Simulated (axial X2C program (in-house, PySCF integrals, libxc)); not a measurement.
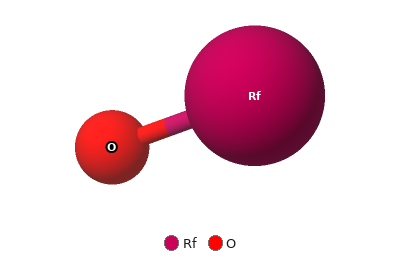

Fig. 1: The molecule at the reference distance of 1.782 Å.

## Relativistic diatomic calculation, with input and output: RfO

RfO, single determinant with Ω = 0. The distance is the PBE0 minimum at charge 0. Computed at this level: expectation values, HF and Kohn-Sham, two-component X2C with atomic mean-field Coulomb and Gaunt terms, Rf dyall-cv3z, O dyall-av3z (cores contracted) (axial X2C program (in-house, PySCF integrals, libxc)).

Input file:
```
{"zs": [104, 8], "q": 0, "bas": ["dyall-cv3z", "dyall-av3z"], "r0": 1.97, "levels": ["PBE0", "HF", "TPSSh", "BHandHLYP", "BP86"], "nst": 3}
```

The line is the task of a batch: nuclear charges, charge, bases, the levels to run, a first guess of the distance and further settings. This report covers the levels named above. The log is that of the reference distance, started from orbitals converged before.

Hardware: 1 thread of Arm Neoverse V2, 128 GiB of memory available, shared host.

The run was one of a batch that the task file lists, launched with:
```bash
python <driver script> task.json out
```

Log:
```
two-component X2C + atomic mean field  PBE0
basis functions 276  fitting functions 1246  grid points 5077
iter        total energy     max residual
   1     -38714.994662702     8.50e-06
   2     -38714.994662705     1.31e-05
   3     -38714.994662708     1.48e-06
   4     -38714.994662708     1.88e-06
converged
one-electron -52739.13830895  Coulomb 14451.80030465  exact exchange -153.75031503  xc functional -473.42124021  nuclear repulsion 247.06814786  atomic mean-field constant -47.55325103
```

Expectation values by level of theory:

```tsv
quantity	PBE0	HF	TPSSh	BHandHLYP	BP86
effective field for an electron dipole moment (GV/cm)	–	–	–	–	–
field gradient at the first nucleus (a.u.)	−16.2	−18.9	−16.3	−17.2	−15.9
field gradient at the second nucleus (a.u.)	−0.491	−0.630	−0.508	−0.552	−0.470
A∥/gI, first nucleus (MHz)	–	–	–	–	–
A∥/gI, second nucleus (MHz)	–	–	–	–	–
```

Each column comes from one determinant, in a basis with contracted cores. A dash marks a value that vanishes by symmetry, wasn't computed or didn't converge. The spread over the levels shows only part of the uncertainty.

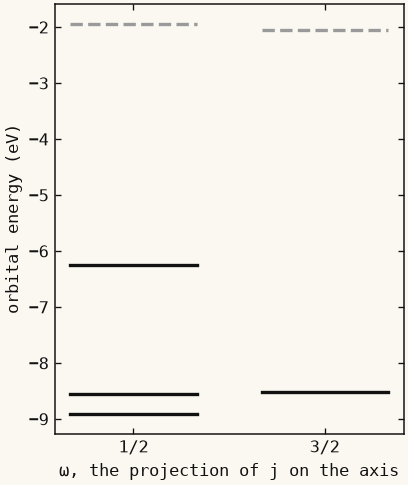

Fig. 2: Orbital energies (PBE0) near the frontier at 1.78 Å, filled (solid) and empty (dashed); the Kramers partners at −ω are degenerate and not drawn. The highest filled spinor (1/2; 58 % Rf s, 18 % Rf d) lies at −6.25 eV, the lowest empty one (3/2; 96 % Rf d) at −2.05 eV.

Key numbers:

```
   quantity      value
    outcome  converged
  wall time      5.2 s
peak memory   0.55 GiB
```
